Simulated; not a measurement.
# Calculations on SiH$_{2}$OCl$_{2}$

### Relaxation

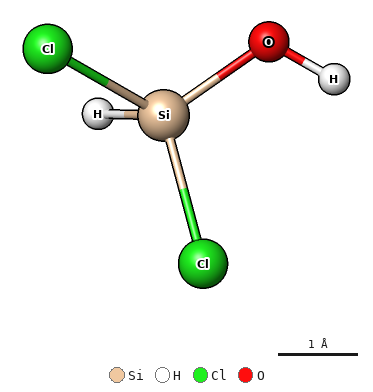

SiH2OCl2, before the relaxation. A ball-and-stick model, seen face on.

The run was meant to prepare an end point of a later path (reaction) calculation, from a guessed geometry; whether the relaxed structure still is that end point isn't judged here.

All numbers below come from an electronic-structure code, RKS PBE0-D4/def2-SVP.

Input
```yaml
crystal:
  periodic: [false, false, false]
  atoms:
    - { symbol: Si, position_ang: [0.051765, -0.010092, 0.229171] }
    - { symbol: H, position_ang: [0.1383, -0.064215, 1.679426] }
    - { symbol: Cl, position_ang: [2.122808, 0.060333, -0.006458] }
    - { symbol: O, position_ang: [-0.655797, 1.318476, -0.425753] }
    - { symbol: H, position_ang: [-1.496784, 1.162765, -0.86326] }
    - { symbol: Cl, position_ang: [-0.776792, -1.694367, -0.593226] }
basis:
  gaussian: { orbitals: def2-SVP }
hamiltonian:
  xc: pbe0
  dispersion: d4
relax:
  f_tol: 0.03
  max_steps: 50
output:
  orbitals: {}
```

Launched with:
```bash
dft run input.yaml --threads 1 --pin off --max-ram 2048MiB --backend cpu --events-out ev --progress --plain --runs-dir out
```

> What does the optimiser find from here?

After 9 accepted moves (11 points after the start) the energy has fallen by 22.7 kJ/mol. Largest force component: 1.3 eV/Å at the start, 0.006 eV/Å at the end. The line search rejected the trial steps at points 5, 9 of the run, counted from 0. The largest move after the best rigid fit is that of H5, 0.58 Å. Largest moves by element: H 0.58 Å, Cl 0.39 Å, O 0.38 Å, Si 0.10 Å. Near-neighbour distances that change, for instance: Si1–Cl3 2.086 → 2.056 Å, Si1–H2 1.454 → 1.473 Å, Si1–Cl6 2.049 → 2.056 Å. Among the angles between lasting bonds that change: H2–Si1–Cl3 93.1° → 110.1°, H2–Si1–O4 117.0° → 107.4°, Cl3–Si1–Cl6 112.6° → 107.2°. Among other motions, torsion angles change about Si1–O4 by about 75°.

History of the run:

```csv
step,"E − E(0), kJ/mol","largest force component, eV/Å",note
0,0.00,1.3114,
1,-15.56,0.5377,
2,-17.31,0.5477,
3,-17.80,0.4499,
4,-18.86,0.1767,
5,-11.90,2.4133,rejected
6,-20.04,0.1681,
7,-21.29,0.2416,
8,-22.47,0.0809,
9,-22.21,0.3447,rejected
10,-22.55,0.0357,
11,-22.65,0.0060,
```

The structure at the end:

```xyz
6

Si    0.0275   -0.0563    0.3120
H    -0.0052   -0.1063    1.7836
Cl    1.9631    0.1680   -0.3433
O    -0.9038    1.2093   -0.1576
H    -1.0171    1.3763   -1.0987
Cl   -0.6810   -1.8181   -0.4761
```

The end point in the same view:

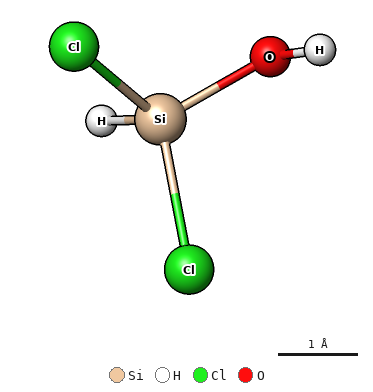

### Relaxation

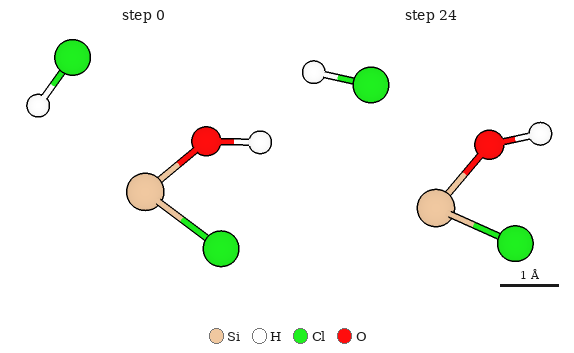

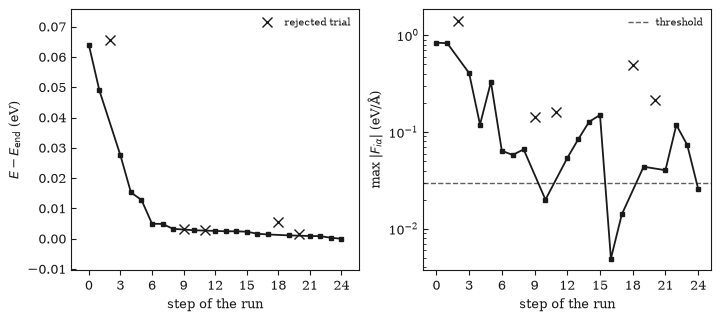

First and last geometry of a relaxation of SiH2OCl2, with the history of the run. The picture is a ball-and-stick view, seen from a free direction.

The run was meant to prepare an end point of a later path (reaction) calculation, from a guessed geometry; whether the relaxed structure still is that end point isn't judged here.

Theory: RKS PBE0-D4/def2-SVP.

Input file:
```yaml
crystal:
  periodic: [false, false, false]
  atoms:
    - { symbol: Si, position_ang: [-0.877504, -0.079751, 0.469342] }
    - { symbol: H, position_ang: [1.504955, 0.008021, 1.649481] }
    - { symbol: Cl, position_ang: [2.441567, 0.035497, 0.701635] }
    - { symbol: O, position_ang: [-1.19121, 1.263323, -0.446578] }
    - { symbol: H, position_ang: [-1.36195, 1.163761, -1.390879] }
    - { symbol: Cl, position_ang: [-1.132358, -1.617951, -0.9631] }
basis:
  gaussian: { orbitals: def2-SVP }
hamiltonian:
  xc: pbe0
  dispersion: d4
relax:
  f_tol: 0.03
  max_steps: 50
```

Command:
```bash
dft run input.yaml --threads 1 --pin off --max-ram 2048MiB --backend cpu --events-out ev --progress --plain --runs-dir out
```

> Did the run converge, and what did it change?

It converged. The energy falls by 0.064 eV in 19 accepted moves (24 points after the start). The largest force component goes from 0.84 to 0.026 eV/Å. The line search rejected the trial steps at points 2, 9, 11, 18, 20 of the run, counted from 0. The forces were under the threshold at step 10 (counted from 0), but the run went on from there. H2 moves most after the best rigid fit: 0.62 Å. Largest moves by element: H 0.62 Å, Cl 0.53 Å, Si 0.30 Å, O 0.09 Å. Some distances before and after: Si1–Cl3 3.329 → 3.145 Å, H2–Cl3 1.333 → 1.288 Å, Si1–Cl6 2.117 → 2.129 Å, Si1–O4 1.656 → 1.660 Å. The run took 61 s on 1 thread of Arm Neoverse V1, on a shared host, peak memory 0.14 GiB.

Limits of the set-up: the start holds two separate molecules, 2.7 Å apart at their closest, whose relative position is a soft coordinate.

### Path

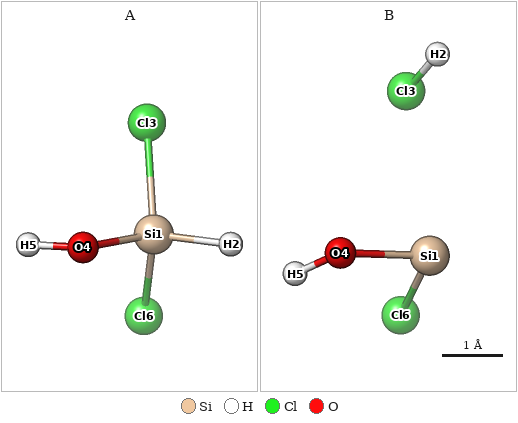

The two relaxed end points of a path for SiH$_{2}$OCl$_{2}$. A ball-and-stick model, seen from a free direction.

Theory: RKS PBE0-D4/def2-SVP.

Run with 5 movable images; climbing image; force threshold 0.03 eV/Å; iteration limit 60.

Start:
```xyz
6

Si    0.0275   -0.0542    0.3132
H    -0.0001   -0.0903    1.7854
Cl    1.9620    0.1524   -0.3511
O    -0.8979    1.2126   -0.1648
H    -1.0137    1.3714   -1.1070
Cl   -0.6944   -1.8190   -0.4558
```

End:
```xyz
6

Si   -1.1488   -0.3150    0.3899
H     1.8161    0.4522    1.8891
Cl    1.9701   -0.1110    0.7406
O    -1.2640    1.1525   -0.3781
H    -1.1423    1.1880   -1.3360
Cl   -0.8477   -1.5938   -1.2856
```

### Predict the minimum-energy path and its barrier.

The highest point, image 3, lies 2.93 eV above the start and 0.59 eV above the end; the end is at +2.33 eV relative to the start. Breaking: Si1–Cl3 (2.06 → 2.55 at the top → 3.15 Å), Si1–H2 (1.47 → 1.62 at the top → 3.41 Å). Forming: H2–Cl3 (2.91 → 1.62 at the top → 1.29 Å). The band converged in 18 iterations. The largest component of the band force went from 23 to 0.017 eV/Å. The climbing image converged on the top of the path. Its vibrational analysis gives one imaginary mode (915i cm⁻¹), as a transition state must have.

Energies of the converged images:

```csv
image,path (Å),E (eV)
0,0.00,0.000
1,0.50,0.274
2,1.00,1.731
3,1.49,2.926
4,2.11,2.442
5,2.73,2.350
6,3.35,2.332
```

The geometry at the top of the path:

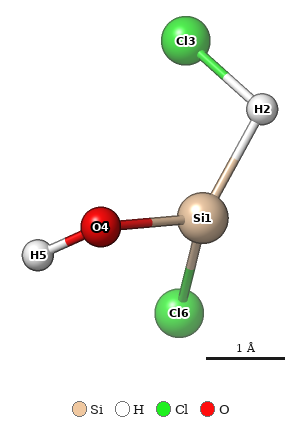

The run took 3.7 min on 1 thread of Arm Neoverse V1, on a shared host, peak memory 0.16 GiB.
